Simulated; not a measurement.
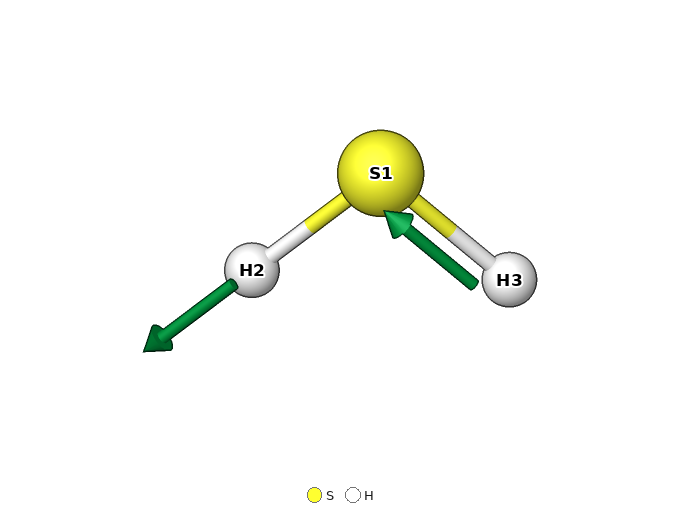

The arrows show one normal mode. Harmonic vibrations computed with RKS PBE0-D4/def2-TZVP at a stationary point of the same level.

Describe the motion.

Answer. Mostly out-of-phase stretching of 2 S–H bonds.

At what wavenumber does it lie?

Answer. 2739 cm⁻¹; it is mode 3 of 3 counted from the lowest.

Cost: the PBE0-D4/def2-TZVP vibrational analysis behind this (3 atoms in its input) needed 0.8 s of wall time on 4 threads of Arm Neoverse V1. The host was shared, and the program was a development build.
